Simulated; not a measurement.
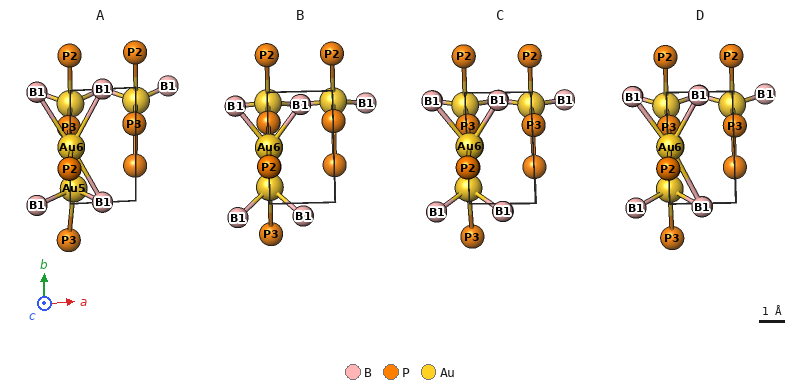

4 geometries from one relaxation of crystalline BP₂Au₃ (built on the SrCu2O3-65 type type), in shuffled order. A ball-and-stick model of the cell of the calculation, reduced to other axes, seen along the c axis. Lengths and directions refer to the drawn axes.

Case: shaken.

Level of theory: DFT, PBEsol, plane waves, PAW. (plane-wave cutoff 420 eV; k-point mesh 4 × 4 × 6; occupations fermi dirac; smearing width 0.05 eV; no spin polarisation; cell and atoms relaxed; force threshold 0.01 eV/Å; at most 120 steps)

Put them in the order of the run, from the start to the converged end.

A, D, C, B. They are steps 0, 3, 4, 12, at +46.2 meV per atom, +27.2 meV per atom, +12.6 meV per atom relative to the last. The atom that moves furthest relative to the cell is the B atom (0.57 Å along −b). By element the largest moves are B 0.57 Å, P 0.25 Å, Au 0.19 Å. The drawn cell changes as follows: a 2.709 → 2.689 Å (−0.7 %), b 4.934 → 4.875 Å (−1.2 %), c 7.407 → 7.504 Å (+1.3 %), α 71.2° → 70.7°, β 89.8° → 90.0°, γ 87.3° → 90.0°; the volume changes by −0.8 %. Some distances before and after: Au–B 2.721 → 3.318 Å, Au–B 2.846 → 2.279 Å, Au–B 2.796 → 2.279 Å, Au–P 2.574 → 2.770 Å. Among the angles between lasting bonds that change: Au–B–Au 176.4° → 144.2°, Au–B–Au 174.8° → 144.2°, B–Au–P 103.7° → 125.3°. The space group (tolerance 0.01 Å) goes from P1 (No. 1) to Pm (No. 6). Over 11 accepted moves (12 points after the start) the energy falls by 46.2 meV per atom. The largest force component goes from 0.37 to 0.0027 eV/Å. The pressure goes from −0.08 to −0.01 GPa. At 1 point the geometry stayed and the basis and grid were re-selected for the new cell (energy shift of less than 0.05 meV per atom at most each time). Cost: 110 s on 2 threads of Arm Neoverse V1, on a shared host, peak memory 0.45 GiB.

Limits of the set-up: the k-point mesh is coarse for a cell with partly filled bands.
